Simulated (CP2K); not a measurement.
**CH8OSi3 (SMILES C[SiH]1[SiH2]O[SiH2]1): PM6**

Aim: the vertical singlet–triplet gap of CH8OSi3 at PM6, from 2 runs. 

The calculation is run with CP2K 2026.2.

2 further runs of the same task are left out: 1 that didn't finish, 1 set aside as unsound or not needed.

### Step 1. The structure to begin with

CH8OSi3: 13 atoms, total charge 0, spin state singlet. SMILES: `C[SiH]1[SiH2]O[SiH2]1`. Geometry: a rough force-field guess.

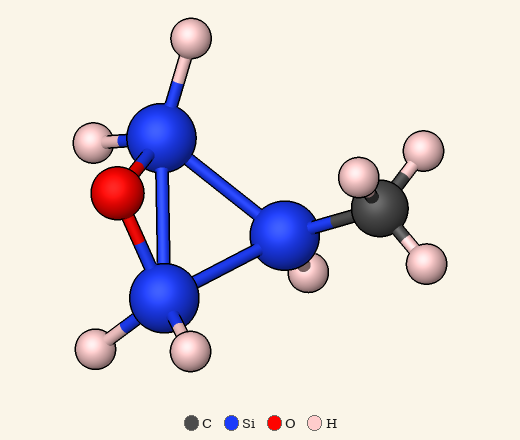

The structure, seen from a chosen angle (carbon dark grey, silicon blue, oxygen red, hydrogen pink).

### Step 2. The energy at PM6

File qs.inp:

```
&GLOBAL
   PROJECT_NAME qs
   RUN_TYPE ENERGY
   PRINT_LEVEL MEDIUM
&END
&FORCE_EVAL
   METHOD QS
   &DFT
      CHARGE 0
      MULTIPLICITY 1
      &QS
         METHOD PM6
         EPS_DEFAULT 1.0E-10
         &SE
            &COULOMB
               CUTOFF [angstrom] 50
               RC_RANGE [angstrom] 0
            &END
            &EXCHANGE
               CUTOFF [angstrom] 50
               RC_RANGE [angstrom] 0
            &END
         &END
      &END
      &POISSON
         PERIODIC NONE
         POISSON_SOLVER ANALYTIC
      &END
      &SCF
         SCF_GUESS ATOMIC
         EPS_SCF 1.0E-06
         MAX_SCF 150
         &DIAGONALIZATION
            ALGORITHM STANDARD
         &END
         &MIXING
            METHOD DIRECT_P_MIXING
            ALPHA 0.4
         &END
      &END
      &PRINT
         &MOMENTS
            PERIODIC F
            REFERENCE COM
            MAX_MOMENT 1
         &END
         &MO ON
            ENERGIES T
            OCCUPATION_NUMBERS T
            NDIGITS 6
            &EACH
               QS_SCF 0
            &END
            ADD_LAST NUMERIC
         &END
         &HIRSHFELD OFF
         &END
      &END
   &END
   ! structure
   &SUBSYS
      &CELL
         ABC [angstrom] 21 20.5 20
         PERIODIC NONE
      &END
      &COORD
         UNIT bohr
         C     -3.7080206    -0.2330032     0.2853486
         Si    -0.6069800    -0.6239876     1.4537663
         Si     2.1359574    -1.9348906    -1.5251980
         O      2.8060543     1.0457744    -2.4848009
         Si     2.1726181     2.4179046     0.2698529
         H     -4.8509270    -1.8993637     0.1999330
         H     -3.7811530     0.6449635    -1.6423610
         H     -4.7982036     1.1782442     1.4583017
         H     -0.3675517    -1.6586126     4.1383112
         H      4.5638776    -3.0568210    -0.4270781
         H      1.0217749    -3.4893793    -3.4871116
         H      4.5589643     2.5443273     1.8653487
         H      0.8921397     4.9990815    -0.0761560
      &END
      &TOPOLOGY
         &CENTER_COORDINATES
         &END
      &END
   &END
&END
```

Run with:

```
OMP_NUM_THREADS=1 cp2k.psmp -i qs.inp -o qs.out
```

What it wrote:

```text
CP2K| version string:                                       CP2K version 2026.2
[...]
 GLOBAL| Method name                                                        CP2K
[...]
 GLOBAL| Run type                                                         ENERGY
[...]
                             - Atoms:                                         13
[...]
                             - Spherical basis functions:                     43
[...]
 Number of electrons:                                                         30
[...]
     1 P_Mix/Diag. 0.40E+00    0.0     0.76318162       -20.0807593545 -2.01E+01
[...]
    20 DIIS/Diag.  0.18E-06    0.0     0.00000077       -27.2752087938 -2.47E-11
  *** SCF run converged in    20 steps ***
  Core-core repulsion energy [eV]:                           1806.61788993447726
  Core Hamiltonian energy [eV]:                             -1184.43571503252724
  Two-electron integral energy [eV]:                        -2728.75670231602862
  Electronic energy [eV]:                                   -2548.81406619054178
  Total energy [eV]:                                         -742.19617625606429
  Atomic reference energy [eV]:                               739.75803386501104
  Heat of formation [kcal/mol]:                               -56.22490368455266
[...]
 SE_DIPOLE| Moment [Debye]          1.90780909       0.42134141      -1.10859469
 SE_DIPOLE| Derivative [a.u.]       0.00000000       0.00000000       0.00000000
 ENERGY| Total FORCE_EVAL ( QS ) energy [hartree]            -27.275208793809284
[...]
```

Wall time 0.28 s (1 thread of Arm Neoverse V1, shared host).

### Step 3. The triplet, same level

File gas.inp:

```
&GLOBAL
    PROJECT_NAME gas
    RUN_TYPE ENERGY
    PRINT_LEVEL MEDIUM
&END GLOBAL

&FORCE_EVAL
    METHOD QUICKSTEP
    &DFT
        MULTIPLICITY 3
        LSD T
        &QS
            METHOD PM6
            EPS_DEFAULT 1.0E-10
            &SE
                &COULOMB
                    CUTOFF [angstrom] 50
                    RC_RANGE [angstrom] 0
                &END COULOMB
                &EXCHANGE
                    CUTOFF [angstrom] 50
                    RC_RANGE [angstrom] 0
                &END EXCHANGE
            &END SE
        &END QS
        &POISSON
            PERIODIC NONE
            POISSON_SOLVER ANALYTIC
        &END POISSON
        &SCF
            SCF_GUESS ATOMIC
            EPS_SCF 1.0E-06
            MAX_SCF 100
            ADDED_MOS 8
            &DIAGONALIZATION
                ALGORITHM STANDARD
            &END DIAGONALIZATION
            &MIXING
                METHOD DIRECT_P_MIXING
                ALPHA 0.4
            &END MIXING
        &END SCF
        &PRINT
            &MOMENTS
                PERIODIC F
                REFERENCE COM
                MAX_MOMENT 1
            &END MOMENTS
            &MO ON
                ENERGIES T
                OCCUPATION_NUMBERS T
                NDIGITS 6
                &EACH
                    QS_SCF 0
                &END EACH
                ADD_LAST NUMERIC
            &END MO
            &HIRSHFELD OFF
            &END HIRSHFELD
        &END PRINT
    &END DFT
    &SUBSYS
        &CELL
            ABC 21 20.5 20
            PERIODIC NONE
        &END CELL
        &COORD
            UNIT bohr
            C     -3.7080206    -0.2330032     0.2853486
            Si    -0.6069800    -0.6239876     1.4537663
            Si     2.1359574    -1.9348906    -1.5251980
            O      2.8060543     1.0457744    -2.4848009
            Si     2.1726181     2.4179046     0.2698529
            H     -4.8509270    -1.8993637     0.1999330
            H     -3.7811530     0.6449635    -1.6423610
            H     -4.7982036     1.1782442     1.4583017
            H     -0.3675517    -1.6586126     4.1383112
            H      4.5638776    -3.0568210    -0.4270781
            H      1.0217749    -3.4893793    -3.4871116
            H      4.5589643     2.5443273     1.8653487
            H      0.8921397     4.9990815    -0.0761560
        &END COORD
        &TOPOLOGY
            &CENTER_COORDINATES
            &END CENTER_COORDINATES
        &END TOPOLOGY
    &END SUBSYS
&END FORCE_EVAL
```

Run with:

```
OMP_NUM_THREADS=1 cp2k.psmp -i gas.inp > gas.out 2>&1
```

What it wrote:

```text
CP2K| version string:                                       CP2K version 2026.2
[...]
 GLOBAL| Method name                                                        CP2K
[...]
 GLOBAL| Run type                                                         ENERGY
[...]
                             - Atoms:                                         13
[...]
                             - Spherical basis functions:                     43
[...]
 Number of electrons:                                                         16
[...]
     1 P_Mix/Diag. 0.40E+00    0.0     0.42568644       -20.0807593545 -2.01E+01
[...]
    44 DIIS/Diag.  0.22E-06    0.0     0.00000064       -27.2043663865 -8.02E-12
  *** SCF run converged in    44 steps ***
  Core-core repulsion energy [eV]:                           1806.61788993447726
  Core Hamiltonian energy [eV]:                             -1184.78476494750703
  Two-electron integral energy [eV]:                        -2724.20316260819482
  Electronic energy [eV]:                                   -2546.88634625160421
  Total energy [eV]:                                         -740.26845631712729
  Atomic reference energy [eV]:                               739.75803386501104
  Heat of formation [kcal/mol]:                               -11.77062230408563
[...]
 SE_DIPOLE| Moment [Debye]          1.79246147       0.39644663      -0.90203019
 SE_DIPOLE| Derivative [a.u.]       0.00000000       0.00000000       0.00000000
 ENERGY| Total FORCE_EVAL ( QS ) energy [hartree]            -27.204366386488182
[...]
```

Run time: 0.4 s. Hardware: 1 thread of Arm Neoverse V1, shared host.

### Step 4. What came out

Level: PM6.

| quantity | value |
| --- | --- |
| singlet: total energy | -27.27521 Eh |
| singlet: dipole moment | 2.25 D |
| singlet: HOMO energy | -7.43 eV |
| singlet: heat of formation | -56.2 kcal/mol |
| triplet: total energy | -27.20437 Eh |
| triplet: dipole moment | 2.05 D |
| triplet: HOMO energy (highest over α and β) | -5.45 eV |
| triplet: LUMO energy (lowest over α and β) | -2.28 eV |
| triplet: heat of formation | -11.8 kcal/mol |
| vertical energy of the triplet above the singlet | 1.928 eV |

**Reading.** At this shape the triplet lies 1.93 eV (186 kJ/mol) above the singlet.
